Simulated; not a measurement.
The plutonium ion Pu⁶³⁺ in the configuration [Ar] 3d10 4s2 4p1 (4p1/2: 1). Theory: Dirac Kohn-Sham, PBE, spin-unpolarised, spherical densities, finite nucleus (computed with the in-house radial solver).

```
Z 94
configuration [Ar] 3d10 4s2 4p1
relativity Dirac
functional pbe,pbe
spin unpolarised
j_filling energy
nucleus finite rms 5.8948 fm
c 137.035999084
```

Wanted: the number of electrons inside radius r (solid) and the radial density 4πr²ρ (dashed).

The count levels off at 31 electrons. Half of them lie within 0.107 bohr, 90 % within 0.233 bohr and 99 % within 0.390 bohr. The radial density has minima at 0.0178 and 0.0755 bohr, where the count stands at 2.1 and 11.0; these part the shells that the density resolves.

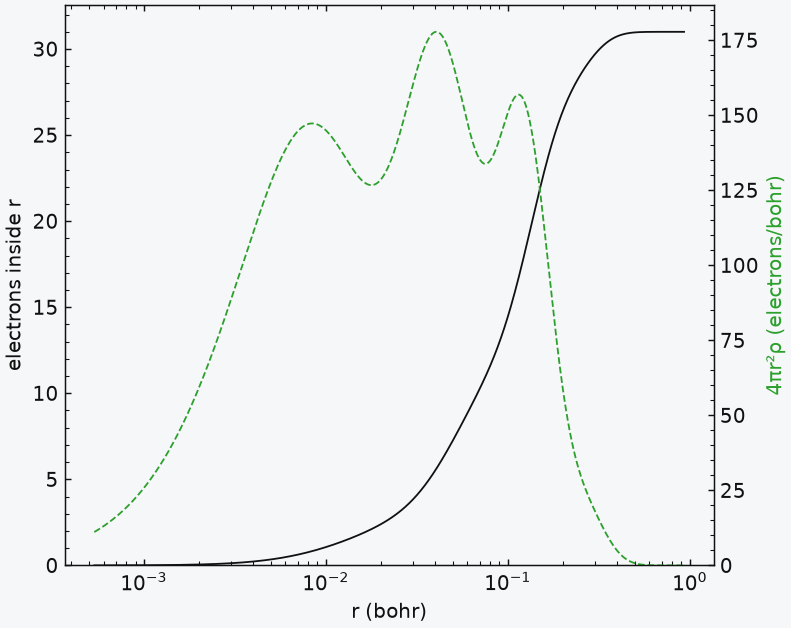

Run time: the run behind this needed 0.09 s of wall time on one thread (processor not recorded).
